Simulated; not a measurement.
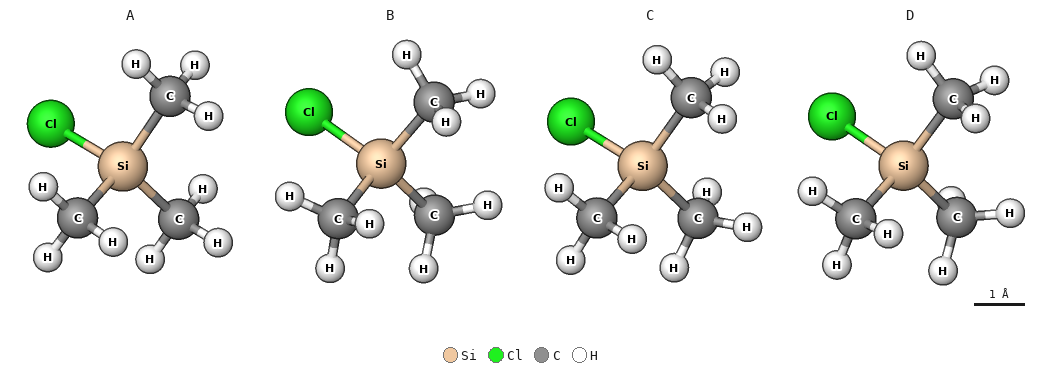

4 geometries from one relaxation of C3H9ClSi, in shuffled order. A ball-and-stick model, seen from a free direction.

The run prepares the start of a later molecular dynamics calculation, from a guessed geometry.

Computed with an electronic-structure code, RKS PBE-D4/def2-SVP. Settings: no spin polarisation; force threshold 0.02 eV/Å; at most 40 steps.

Question: Put them in the order of the run, from the start to the converged end.

Answer: B, D, C, A. They are steps 0, 2, 4, 10, at +5.17 kcal/mol, +2.32 kcal/mol, +1.05 kcal/mol relative to the last. The largest moves after the best rigid fit, 0.90 Å, are those of H atoms. Largest moves by element: H 0.90 Å, Cl 0.25 Å, C 0.17 Å, Si 0.07 Å. Among the contacts that change: Cl–Si 2.130 → 2.108 Å, C–Si 1.870 → 1.882 Å. Bond angles that change, for instance: Cl–Si–C 109.4° → 107.4°. Among other motions, groups turn about C–Si by about 50°, C–Si by about 35°, C–Si by about 30°. After 9 accepted moves (10 points after the start) the energy has fallen by 5.17 kcal/mol. Largest force component: 0.35 eV/Å at the start, 0.016 eV/Å at the end. The line search rejected the trial step at point 8 of the run, counted from 0. The forces were under the threshold at step 7 (counted from 0), but the run went on from there.

Cost: the PBE-D4/def2-SVP relaxation behind this (14 atoms in its input) took 33 s on 2 threads of Arm Neoverse V1, with a peak memory of 0.17 GiB. Launch command: `dft run input.yaml --threads 2 --pin off --max-ram 3072MiB --backend cpu --events-out ev --progress --plain --runs-dir out`. The host was shared, so the time is rough. The program was a development build.
